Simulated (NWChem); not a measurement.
CH5Si: property calculation (part 1 of 2)

System: CH5Si, multiplicity 2.
Method: B97-GGA1/6-31G*, UKS (NWChem 7.3.0).

The geometry comes from this level: PBE0-D4/def2-TZVP.

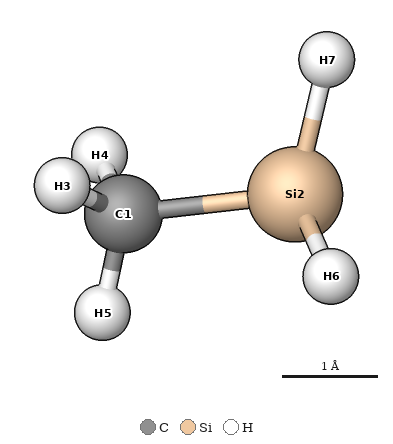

The input geometry (ball-and-stick view, seen at a tilt; atoms are numbered from 1 in the order of the input). Bond lengths as drawn: C–H 1.09 Å, C–Si 1.87 Å and H–Si 1.49 Å.

**Input file**
```
start mol
title "CH5Si"
memory 2200 mb
geometry noautosym nocenter
 zmatrix
   C
   Si 1 1.87494
   H 1 1.094317 2 110.52863
   H 1 1.091743 3 108.14509 2 -121.48438
   H 1 1.091674 4 108.25734 3 116.95988
   H 2 1.490529 1 111.77425 5 -58.24645
   H 2 1.490422 6 109.46142 1 124.39949
 end
end
basis spherical
 * library 6-31G*
end
basis "cd basis" spherical
 * library "ahlrichs coulomb fitting"
end
dft
 xc becke97gga1
 mult 2
 grid coarse
 iterations 150
 mulliken
 print low
end
property
 dipole
 efield
 quadrupole
 mulliken
 octupole
 moldenfile
 molden_norm janpa
end
task dft property
```

Run as:
```bash
nwchem mol.nw > mol.out
```

**Log**
```
Northwest Computational Chemistry Package (NWChem) 7.3.0
             --------------------------------------------------------

           Job information
           ---------------

    nwchem branch   = 7.3.0
    use scalapack   = T
    input           = mol.nw
    prefix          = mol.
    data base       = ./mol.db
    status          = startup
    nproc           =        1

           Memory information
           ------------------

    heap     =     72089596 doubles =      550.0 Mbytes
    stack    =     72089601 doubles =      550.0 Mbytes
    global   =    144179200 doubles =     1100.0 Mbytes (distinct from heap & stack)
    total    =    288358397 doubles =     2200.0 Mbytes
    verify   = yes
    hardfail = no

           Directory information
           ---------------------

  0 permanent = .
  0 scratch   = .

                                NWChem Input Module
                                -------------------

                                       CH5Si
                                       -----

 Scaling coordinates for geometry "geometry" by  1.889725989
 (inverse scale =  0.529177249)

                             Geometry "geometry" -> ""
                             -------------------------

 Output coordinates in angstroms (scale by  1.889725989 to convert to a.u.)

  No.       Tag          Charge          X              Y              Z
 ---- ---------------- ---------- -------------- -------------- --------------
    1 C                    6.0000     0.00000000     0.00000000     0.00000000
    2 Si                  14.0000     0.00000000     0.00000000     1.87494000
    3 H                    1.0000     1.02482467     0.00000000    -0.38375003
    4 H                    1.0000    -0.50840964    -0.88472069    -0.38819030
    5 H                    1.0000    -0.50853954     0.88457841    -0.38815035
    6 H                    1.0000     0.65733264     1.21814542     2.42785250
    7 H                    1.0000     0.66157866    -1.21563996     2.42801403

      Atomic Mass
      -----------

      C                 12.000000
      Si                27.976930
      H                  1.007825

 Effective nuclear repulsion energy (a.u.)      55.6830758157

            Nuclear Dipole moment (a.u.)
            ----------------------------
        X                 Y               Z
 ---------------- ---------------- ----------------
     2.5072634802     0.0044657546    56.5877235154

                                Z-matrix (user)
                                --------

 Units are Angstrom for bonds and degrees for angles

      Type          Name      I     J     K     L     M      Value
      ----------- --------  ----- ----- ----- ----- ----- ----------
    1 Stretch                  2     1                       1.87494
    2 Stretch                  3     1                       1.09432
    3 Bend                     3     1     2               110.52863
    4 Stretch                  4     1                       1.09174
    5 Bend                     4     1     3               108.14509
    6 Torsion                  4     1     3     2        -121.48438
    7 Stretch                  5     1                       1.09167
    8 Bend                     5     1     4               108.25734
    9 Torsion                  5     1     4     3         116.95988
   10 Stretch                  6     2                       1.49053
   11 Bend                     6     2     1               111.77425
   12 Torsion                  6     2     1     5         -58.24645
   13 Stretch                  7     2                       1.49042
   14 Bend                     7     2     6               109.46142
   15 Torsion                  7     2     6     1         124.39949

            XYZ format geometry
            -------------------
     7
 geometry
 C                     0.00000000     0.00000000     0.00000000
 Si                    0.00000000     0.00000000     1.87494000
 H                     1.02482467     0.00000000    -0.38375003
 H                    -0.50840964    -0.88472069    -0.38819030
 H                    -0.50853954     0.88457841    -0.38815035
 H                     0.65733264     1.21814542     2.42785250
 H                     0.66157866    -1.21563996     2.42801403

 ==============================================================================
                                internuclear distances
 ------------------------------------------------------------------------------
       center one      |      center two      | atomic units |  angstroms
 ------------------------------------------------------------------------------
    2 Si               |   1 C                |     3.54312  |     1.87494
    3 H                |   1 C                |     2.06796  |     1.09432
    4 H                |   1 C                |     2.06310  |     1.09174
    5 H                |   1 C                |     2.06296  |     1.09167
    6 H                |   2 Si               |     2.81669  |     1.49053
    7 H                |   2 Si               |     2.81649  |     1.49042
 ------------------------------------------------------------------------------
                         number of included internuclear distances:          6
 ==============================================================================

 ==============================================================================
                                 internuclear angles
 ------------------------------------------------------------------------------
        center 1       |       center 2       |       center 3       |  degrees
 ------------------------------------------------------------------------------
    2 Si               |   1 C                |   3 H                |   110.53
    2 Si               |   1 C                |   4 H                |   110.83
    2 Si               |   1 C                |   5 H                |   110.83
    3 H                |   1 C                |   4 H                |   108.15
    3 H                |   1 C                |   5 H                |   108.15
    4 H                |   1 C                |   5 H                |   108.26
    1 C                |   2 Si               |   6 H                |   111.77
    1 C                |   2 Si               |   7 H                |   111.78
    6 H                |   2 Si               |   7 H                |   109.46
 ------------------------------------------------------------------------------
                            number of included internuclear angles:          9
 ==============================================================================

 Summary of "ao basis" -> "" (spherical)
 ------------------------------------------------------------------------------
       Tag                 Description            Shells   Functions and Types
 ---------------- ------------------------------  ------  ---------------------
 *                           6-31G*                   on all atoms

 Summary of "cd basis" -> "" (spherical)
 ------------------------------------------------------------------------------
       Tag                 Description            Shells   Functions and Types
 ---------------- ------------------------------  ------  ---------------------
 *                  ahlrichs coulomb fitting          on all atoms

                              NWChem Property Module
                              ----------------------

                                       CH5Si

  itol2e modified to match energy
  convergence criterion.

                                 NWChem DFT Module
                                 -----------------

                                       CH5Si

                      Basis "ao basis" -> "ao basis" (spherical)
                      -----
  [basis functions not shown]

 Summary of "ao basis" -> "ao basis" (spherical)
 ------------------------------------------------------------------------------
       Tag                 Description            Shells   Functions and Types
 ---------------- ------------------------------  ------  ---------------------
 C                           6-31G*                  6       14   3s2p1d
 Si                          6-31G*                  8       18   4s3p1d
 H                           6-31G*                  2        2   2s

                      Basis "cd basis" -> "cd basis" (spherical)
                      -----
  [basis functions not shown]

 Summary of "cd basis" -> "cd basis" (spherical)
 ------------------------------------------------------------------------------
       Tag                 Description            Shells   Functions and Types
 ---------------- ------------------------------  ------  ---------------------
 C                  ahlrichs coulomb fitting        14       38   7s3p3d1f
 Si                 ahlrichs coulomb fitting        12       40   5s3p2d1f1g
 H                  ahlrichs coulomb fitting         6       14   3s2p1d

  Caching 1-el integrals
   Time after variat. SCF:      0.3

     ---------------------------------------------
      Total Density - Mulliken Population Analysis
     ---------------------------------------------

    Atom       Charge   Shell Charges
 -----------   ------   -------------------------------------------------------
    1 C    6     6.97   2.00  0.72  2.10  0.71  1.42  0.02
    2 Si  14    13.68   2.00  2.00  5.97  1.02  1.53  0.39  0.69  0.09
    3 H    1     0.74   0.45  0.29
    4 H    1     0.74   0.46  0.29
    5 H    1     0.74   0.46  0.29
    6 H    1     1.06   0.47  0.59
    7 H    1     1.06   0.47  0.59

     --------------------------------------------
      Spin Density - Mulliken Population Analysis
     --------------------------------------------

    Atom       Charge   Shell Charges
 -----------   ------   -------------------------------------------------------
    1 C    6     0.04   0.00  0.00  0.03  0.00  0.01  0.00
    2 Si  14     0.86   0.00  0.00  0.00  0.06  0.37  0.06  0.37  0.00
    3 H    1     0.03   0.02  0.01
    4 H    1     0.00   0.00 -0.00
    5 H    1     0.00   0.00 -0.00
    6 H    1     0.03   0.01  0.02
    7 H    1     0.03   0.01  0.02
   Time prior to 1st pass:      0.4

           Memory utilization after 1st SCF pass:
           Heap Space remaining (MW):       36.84            36837660
          Stack Space remaining (MW):       71.92            71917596

   convergence    iter        energy       DeltaE   RMS-Dens  Diis-err    time
 ---------------- ----- ----------------- --------- --------- ---------  ------
 d= 0,ls=0.0,diis     1   -330.5474717578 -3.86D+02  7.87D-03  3.53D-02     1.5
                                                     4.23D-03  2.90D-02
 d= 0,ls=0.0,diis     2   -330.5661022629 -1.86D-02  2.47D-03  5.30D-03     2.4
                                                     2.57D-03  5.88D-03
 d= 0,ls=0.0,diis     3   -330.5675705138 -1.47D-03  1.14D-03  4.01D-03     3.3
                                                     1.05D-03  3.64D-03
 d= 0,ls=0.0,diis     4   -330.5697810047 -2.21D-03  3.35D-04  7.70D-05     4.3
                                                     2.03D-04  6.57D-05
 d= 0,ls=0.0,diis     5   -330.5698307259 -4.97D-05  4.66D-05  3.11D-06     5.2
                                                     7.77D-05  5.41D-06
  Resetting Diis
 d= 0,ls=0.0,diis     6   -330.5698345296 -3.80D-06  2.56D-05  3.44D-07     6.2
                                                     1.70D-05  2.71D-07
 d= 0,ls=0.0,diis     7   -330.5698348646 -3.35D-07  1.18D-05  3.27D-08     7.1
                                                     7.80D-06  3.00D-08
 d= 0,ls=0.0,diis     8   -330.5698348840 -1.94D-08  4.92D-06  1.91D-08     8.1
                                                     3.45D-06  1.96D-08

         Total DFT energy =     -330.569834884024
      One electron energy =     -566.047852758427
           Coulomb energy =      208.055951877190
    Exchange-Corr. energy =      -28.261009818523
 Nuclear repulsion energy =       55.683075815737

 Numeric. integr. density =       24.999999130395

     Total iterative time =      7.7s

     ---------------------------------------------
      Total Density - Mulliken Population Analysis
     ---------------------------------------------
```

Timing: the NWChem run behind this (7 atoms in its input) took 9 s of wall time on one thread of Intel Xeon Platinum 8259CL (Skylake/Cascade Lake). The host was shared with other jobs, which can slow a run.
